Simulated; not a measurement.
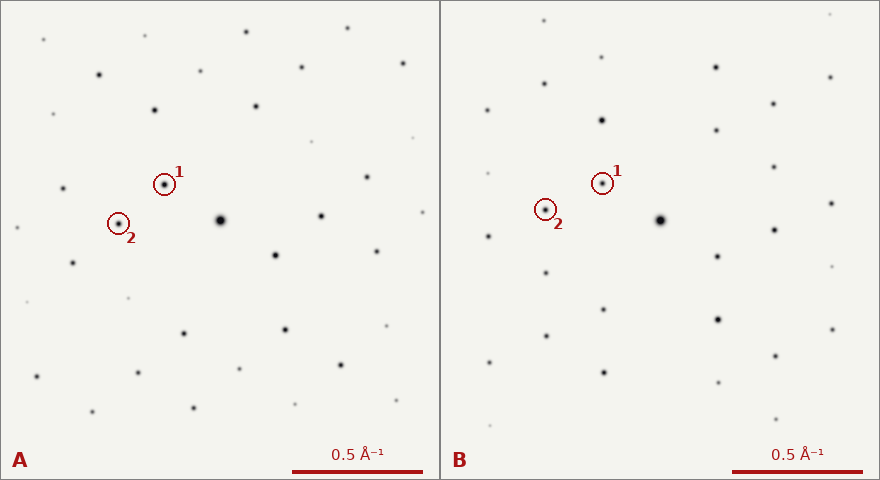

Kinematic electron diffraction patterns (200 kV, B = 0.5 Å², same scale) along [1-10] of the run's own cell, for the start and the end of one relaxation of I with DFT, PAW plane waves, pbe. k mesh 6×3×6. The start is a generated model structure, and the relaxation ends in the nearest stationary point of its symmetry, not necessarily the ground state. Spot 1 is -1 -1 0 and spot 2 is -1 -1 -1 in both.

Start structure:

```
CELL_PARAMETERS angstrom
-3.68210 0.00000 2.64356
0.00000 -9.74812 0.00000
3.68210 0.00000 2.64356
ATOMIC_POSITIONS crystal
I 0.13000 0.90000 0.13000
I 0.63000 0.60000 0.63000
I 0.87000 0.10000 0.87000
I 0.37000 0.40000 0.37000
```

**Which pattern belongs to the start structure, and which to the relaxed one?**

A is the start: its cell gives d(1) = 3.930 Å, d(2) = 2.551 Å and an angle of 34.6°. B is the relaxed structure, with d(1) = 3.795 Å (-3.4 %), d(2) = 2.250 Å (-11.8 %) and 27.4°.

**Name reflections whose intensity changes strongly on relaxation.**

2 2 -2 fades out of sight; 0 0 2 goes from 0.54 to 21 % of the strongest spot; 2 2 1 goes from 27 to 1 % of the strongest spot; 1 1 0 goes from 100 to 45 % of the strongest spot.

**Summarise the relaxation behind the change.**

The volume changed by +8.0 % to 51.22 Å³ an atom; with the mean shift removed, the atoms moved by up to 0.26 Å relative to the cell; the space group stayed Cmce (No. 64); the free energy fell by 480 meV an atom. Relaxed cell: a = 5.071 Å, b = 9.818 Å, c = 5.071 Å, α = 90.00°, β = 125.75°, γ = 90.00°.

Timing: the run behind this (4 atoms in its input) took 62 s of wall time on 2 threads of Intel Xeon Platinum 8488C (Sapphire Rapids). The command was `dft run input.yaml --threads 2 --pin off --max-ram 3584MiB --backend cpu --events-out ev --progress --plain --runs-dir out`. The host was shared with other jobs. The program was a development build.
